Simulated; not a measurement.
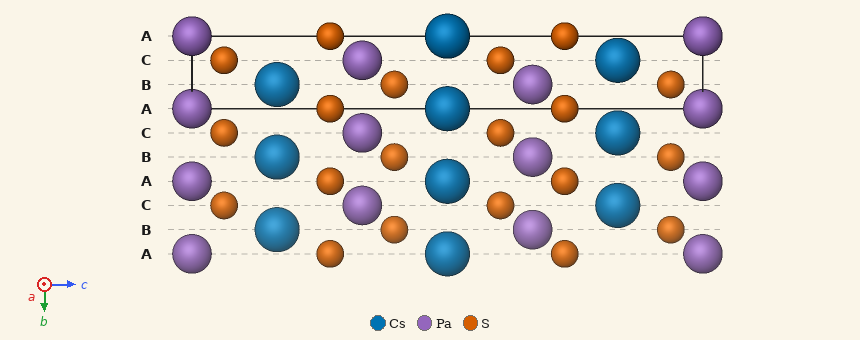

The picture looks along a close-packed row of the hexagonal mesh; c points to the right. The dashed lines mark the three columns A (0, 0), B (1/3, 2/3) and C (2/3, 1/3). The sequence starts with the first layer at or above the cell's origin.

CsPaS2 (space group R-3m, No. 166): the end point of a relaxation at fixed volume with DFT PBE, scalar-relativistic, plane waves, PAW; the starting structure was generated, so it need not be a known form of this composition.

Read off the stacking sequence over one period.

Pa(A) – S(C) – Cs(B) – S(A) – Pa(C) – S(B) – Cs(A) – S(C) – Pa(B) – S(A) – Cs(C) – S(B) (twelve layers in 24.52 Å).

How are the S layers alone stacked?

S layers alone: CABCAB, the cubic type.

Which positions between or in the S layers do the other atoms fill?

Cs: three octahedral sites; Pa: three octahedral sites (per hexagonal cell).

What short polytype symbol fits?

Polytype symbol O3, Delmas's symbol (site of Cs and number of slabs in the repeat).

Time and hardware: the PBE fixed-volume relaxation behind this (4 atoms in its input) needed 4.3 min on 2 threads (processor not recorded). The program was a development build.
